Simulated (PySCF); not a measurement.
## Run report: C3H5FS, excited-state calculation

- system: C3H5FS, SMILES FC1CSC1
- method: TDDFT BP86/pcseg-1, vertical, gas phase, core orbitals frozen in the response (PySCF 2.14.0)

The run did not end well. The geometry comes from this level: GFN2-xTB.

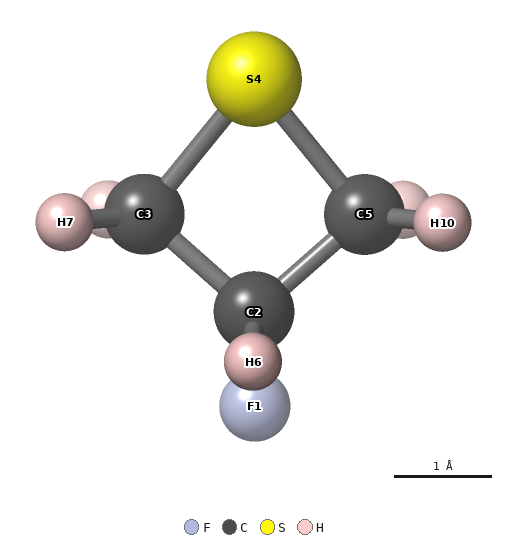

*The structure as given in the input (ball-and-stick view, seen at a tilt; atoms are numbered from 1 in the order of the input).*

Bond lengths as drawn: C–C 1.53 Å, C–F 1.37 Å, C–H 1.09 Å and C–S 1.83 Å.

### Input file
```
{"job": {"kind": "uv", "xc": "BP86", "basis": "pcseg-1", "nstates": 3, "ntriplets": 0, "tda": false, "scf": {"diis": false, "max_cycle": 51}}, "charge": 0, "multiplicity": 1}
F      0.187245     0.920241    -1.611069
C     -0.128032     0.614145    -0.311223
C      1.059582     0.121644     0.510309
S      0.048509    -1.219263     1.243356
C     -0.976648    -0.645346    -0.162910
H     -0.603224     1.505621     0.110841
H      1.468891     0.816074     1.238444
H      1.851289    -0.291168    -0.112358
H     -0.874615    -1.317785    -1.012937
H     -2.024114    -0.499510     0.085018
```

The first line tells a small driver script what to run in PySCF; the rest is the geometry in Å.

Launched with:
```bash
OMP_NUM_THREADS=1 python <driver script> task.json out
```

### What the program printed
```
final grid: 83840 points
cycle   1  E = -615.2791323205  dE =  4.875e-01  |g| = 4.285e-01  |ddm| = 3.288e+00
cycle   2  E = -615.2250992946  dE =  5.403e-02  |g| = 7.135e-01  |ddm| = 1.040e+00
cycle   3  E = -615.0588743549  dE =  1.662e-01  |g| = 1.191e+00  |ddm| = 1.433e+00
cycle   4  E = -613.9384862173  dE =  1.120e+00  |g| = 2.711e+00  |ddm| = 4.095e+00
cycle   5  E = -611.9321079694  dE =  2.006e+00  |g| = 3.717e+00  |ddm| = 5.984e+00
cycle   6  E = -588.5415723781  dE =  2.339e+01  |g| = 7.030e+00  |ddm| = 1.737e+01
cycle   7  E = -495.4117570673  dE =  9.313e+01  |g| = 1.566e+01  |ddm| = 2.123e+01
cycle   8  E = -534.3964217622  dE = -3.898e+01  |g| = 8.739e+00  |ddm| = 1.753e+01
cycle   9  E = -299.2914111639  dE =  2.351e+02  |g| = 1.395e+01  |ddm| = 3.363e+01
cycle  10  E = -520.8411353781  dE = -2.215e+02  |g| = 7.534e+00  |ddm| = 5.747e+01
cycle  11  E = -300.8600107679  dE =  2.200e+02  |g| = 1.443e+01  |ddm| = 5.618e+01
cycle  12  E = -520.4733888427  dE = -2.196e+02  |g| = 7.865e+00  |ddm| = 5.635e+01
cycle  13  E = -301.9506790743  dE =  2.185e+02  |g| = 1.463e+01  |ddm| = 5.564e+01
cycle  14  E = -519.8187671624  dE = -2.179e+02  |g| = 7.619e+00  |ddm| = 5.566e+01
cycle  15  E = -304.4418094343  dE =  2.154e+02  |g| = 1.492e+01  |ddm| = 5.402e+01
cycle  16  E = -517.4731515368  dE = -2.130e+02  |g| = 7.416e+00  |ddm| = 5.435e+01
cycle  17  E = -308.3694343962  dE =  2.091e+02  |g| = 1.491e+01  |ddm| = 5.286e+01
cycle  18  E = -516.8575999789  dE = -2.085e+02  |g| = 7.223e+00  |ddm| = 5.301e+01
cycle  19  E = -309.0539447709  dE =  2.078e+02  |g| = 1.486e+01  |ddm| = 5.288e+01
cycle  20  E = -516.8239997866  dE = -2.078e+02  |g| = 7.211e+00  |ddm| = 5.289e+01
cycle  21  E = -309.1057877573  dE =  2.077e+02  |g| = 1.486e+01  |ddm| = 5.288e+01
cycle  22  E = -516.8217861086  dE = -2.077e+02  |g| = 7.210e+00  |ddm| = 5.288e+01
cycle  23  E = -309.1095890508  dE =  2.077e+02  |g| = 1.486e+01  |ddm| = 5.288e+01
cycle  24  E = -516.8216278180  dE = -2.077e+02  |g| = 7.210e+00  |ddm| = 5.288e+01
cycle  25  E = -309.1098669885  dE =  2.077e+02  |g| = 1.486e+01  |ddm| = 5.288e+01
cycle  26  E = -516.8216162884  dE = -2.077e+02  |g| = 7.210e+00  |ddm| = 5.288e+01
cycle  27  E = -309.1098873046  dE =  2.077e+02  |g| = 1.486e+01  |ddm| = 5.288e+01
cycle  28  E = -516.8216154459  dE = -2.077e+02  |g| = 7.210e+00  |ddm| = 5.288e+01
cycle  29  E = -309.1098887897  dE =  2.077e+02  |g| = 1.486e+01  |ddm| = 5.288e+01
cycle  30  E = -516.8216153844  dE = -2.077e+02  |g| = 7.210e+00  |ddm| = 5.288e+01
cycle  31  E = -309.1098888983  dE =  2.077e+02  |g| = 1.486e+01  |ddm| = 5.288e+01
cycle  32  E = -516.8216153798  dE = -2.077e+02  |g| = 7.210e+00  |ddm| = 5.288e+01
cycle  33  E = -309.1098889062  dE =  2.077e+02  |g| = 1.486e+01  |ddm| = 5.288e+01
cycle  34  E = -516.8216153795  dE = -2.077e+02  |g| = 7.210e+00  |ddm| = 5.288e+01
cycle  35  E = -309.1098889068  dE =  2.077e+02  |g| = 1.486e+01  |ddm| = 5.288e+01
cycle  36  E = -516.8216153795  dE = -2.077e+02  |g| = 7.210e+00  |ddm| = 5.288e+01
cycle  37  E = -309.1098889069  dE =  2.077e+02  |g| = 1.486e+01  |ddm| = 5.288e+01
cycle  38  E = -516.8216153795  dE = -2.077e+02  |g| = 7.210e+00  |ddm| = 5.288e+01
cycle  39  E = -309.1098889069  dE =  2.077e+02  |g| = 1.486e+01  |ddm| = 5.288e+01
cycle  40  E = -516.8216153795  dE = -2.077e+02  |g| = 7.210e+00  |ddm| = 5.288e+01
cycle  41  E = -309.1098889069  dE =  2.077e+02  |g| = 1.486e+01  |ddm| = 5.288e+01
cycle  42  E = -516.8216153795  dE = -2.077e+02  |g| = 7.210e+00  |ddm| = 5.288e+01
cycle  43  E = -309.1098889069  dE =  2.077e+02  |g| = 1.486e+01  |ddm| = 5.288e+01
cycle  44  E = -516.8216153795  dE = -2.077e+02  |g| = 7.210e+00  |ddm| = 5.288e+01
cycle  45  E = -309.1098889069  dE =  2.077e+02  |g| = 1.486e+01  |ddm| = 5.288e+01
cycle  46  E = -516.8216153795  dE = -2.077e+02  |g| = 7.210e+00  |ddm| = 5.288e+01
cycle  47  E = -309.1098889069  dE =  2.077e+02  |g| = 1.486e+01  |ddm| = 5.288e+01
cycle  48  E = -516.8216153795  dE = -2.077e+02  |g| = 7.210e+00  |ddm| = 5.288e+01
cycle  49  E = -309.1098889069  dE =  2.077e+02  |g| = 1.486e+01  |ddm| = 5.288e+01
cycle  50  E = -516.8216153795  dE = -2.077e+02  |g| = 7.210e+00  |ddm| = 5.288e+01
cycle  51  E = -309.1098889069  dE =  2.077e+02  |g| = 1.486e+01  |ddm| = 5.288e+01
SCF not converged, last energy = -309.1098889069
```

### What the run reported

```csv
quantity,value
outcome,not converged
total energy,−309.109889 hartree
HOMO,−58.54 eV
LUMO,−49.96 eV
dipole moment,326.56 D
hardware,"1 CPU thread, shared host"
wall time,13 s
peak memory,0.47 GiB
```

### What went wrong

Some settings of this run were drawn to be unusual or wrong. The run did not converge. At least one of its steps failed, so the values that rest on that step are not results.

Hardware used: one thread of AMD EPYC 9R45. The machine was shared with other jobs.
